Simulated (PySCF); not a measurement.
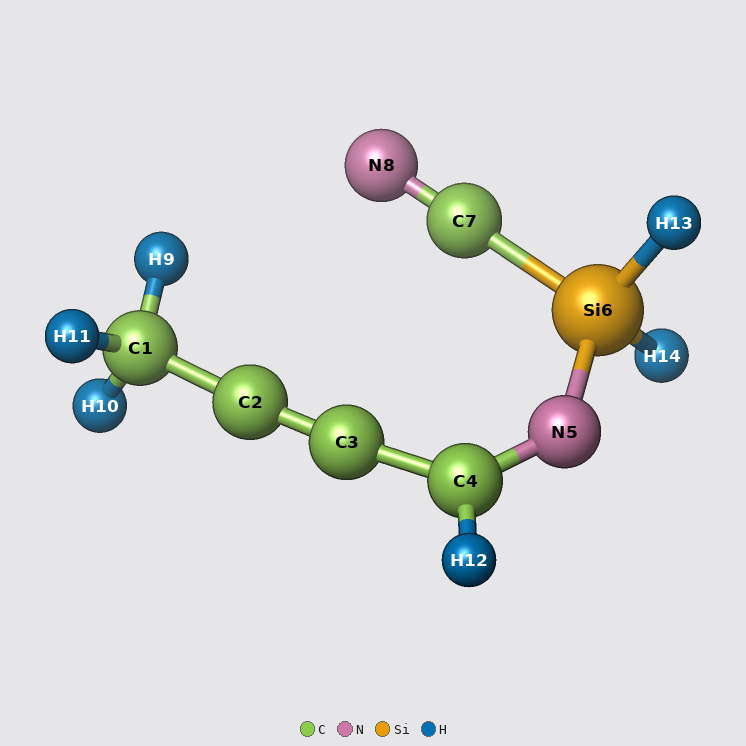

The computed structure is the end point of a PBE0-D3(BJ)/def2-SVP optimisation. No frequency run is at hand to confirm it as a minimum. Properties computed with B3LYP/pcJ-1 indirect spin-spin coupling, non-relativistic, gas phase (PySCF 2.14.0). Isotopes: 13C, 1H, 15N, 29Si.

Give the spin–spin coupling constants of these pairs, with the number of bonds between them: C4/N5, N5/Si6, Si6/C7, Si6/H12.

| pair | bonds apart | J (Hz) |
| --- | --- | --- |
| C4, N5 | 1 | −10.2 |
| N5, Si6 | 1 | −7.1 |
| Si6, C7 | 1 | −51.7 |
| Si6, H12 | 3 | −28.9 |

Time and hardware: the B3LYP/pcJ-1 indirect spin-spin coupling run behind this took 2.3 min (wall time) on one thread of Arm Neoverse V2. Shared host.
